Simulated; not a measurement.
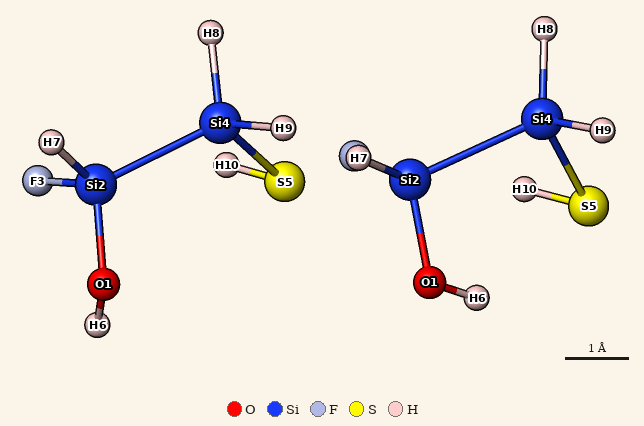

Two geometries of Si₂H₅SOF (coarse preliminary run), drawn at one scale. One is the start of a relaxation, the other its converged end. The picture is a ball-and-stick view, seen from a free direction.

All numbers below come from an electronic-structure code, RKS PBE-D4/def2-SVP. (force threshold 0.03 eV/Å; at most 200 steps)

**Which one is relaxed?**

The right one is the relaxed one. The start comes from a force field. The largest move after the best rigid fit is that of H6, 1.02 Å. Largest moves by element: H 1.02 Å, S 0.53 Å, F 0.40 Å, O 0.36 Å, Si 0.15 Å. Near-neighbour distances that change, for instance: Si2–Si4 2.255 → 2.348 Å, S5–H10 1.302 → 1.365 Å, O1–H6 1.035 → 0.982 Å, Si4–H9 1.548 → 1.503 Å. Bond angles that change, for instance: Si2–Si4–S5 112.2° → 99.2°, Si4–Si2–H7 111.7° → 122.2°, O1–Si2–Si4 114.0° → 104.1°. Among other motions, groups turn about O1–Si2 by about 55°. After 15 geometry steps the energy has fallen by 43.2 kJ/mol. The largest force component goes from 2.9 to 0.019 eV/Å. Cost: 22 s on 4 threads of Arm Neoverse V1, with other jobs on the host.
